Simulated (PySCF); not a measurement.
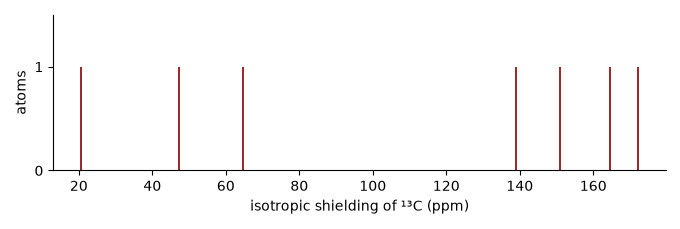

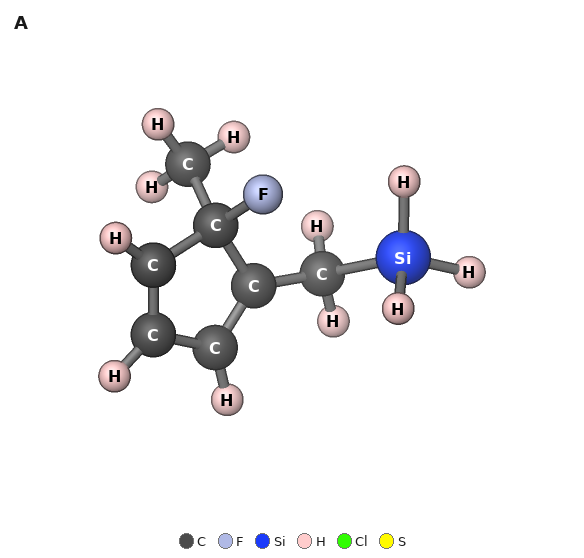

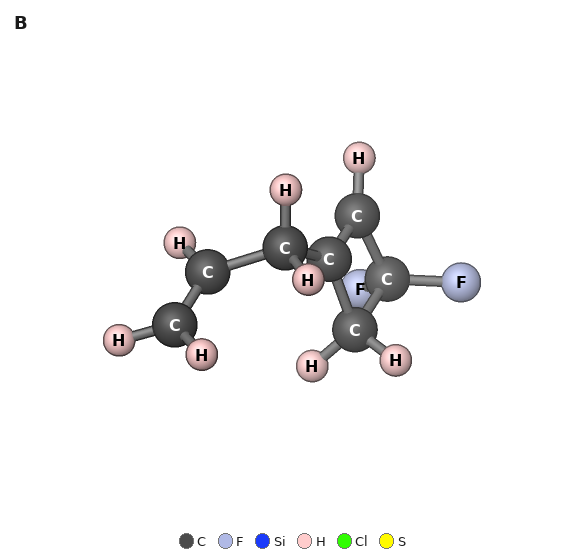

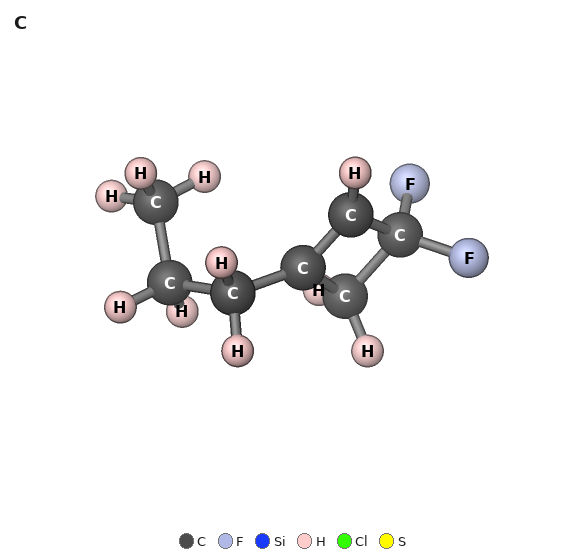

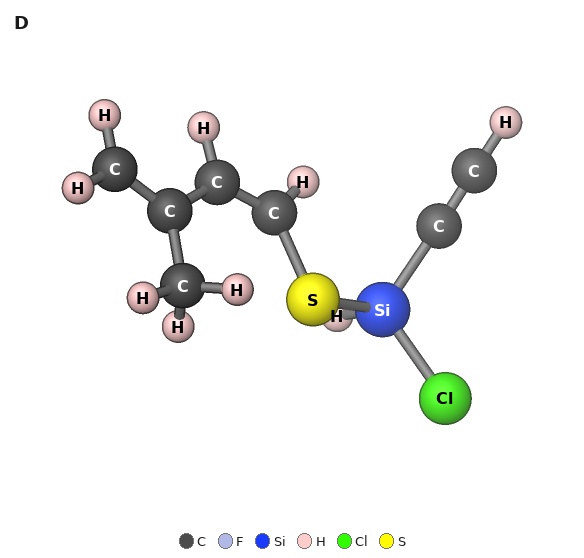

The sticks are computed shieldings of one of the molecules, for one fixed geometry (GFN2-xTB) with near-equal lines merged to their mean. Low shielding means a high chemical shift. Method: GIAO PBE0/pcSseg-1 NMR shielding, non-relativistic, gas phase (PySCF 2.14.0).

### Match the spectrum to a structure.

C, `CCCC1=CC(F)(F)C1`. Its 7 C atoms give lines at 20.6, 47.4, 64.8, 138.9, 151.0, 164.7, 172.2 ppm.

The geometry is semi-empirical. Around Si such bond lengths and angles can be off by a tenth of an ångström or more and by several degrees, and values that hang on the shape move with them.

Cost: 4 timed runs behind this (PBE0/pcSseg-1 NMR shielding; inputs of 17 to 20 atoms) needed 33 to 63 s of wall time each, on one thread of Arm Neoverse V1 or Arm Neoverse V2. The hosts were shared with other jobs.
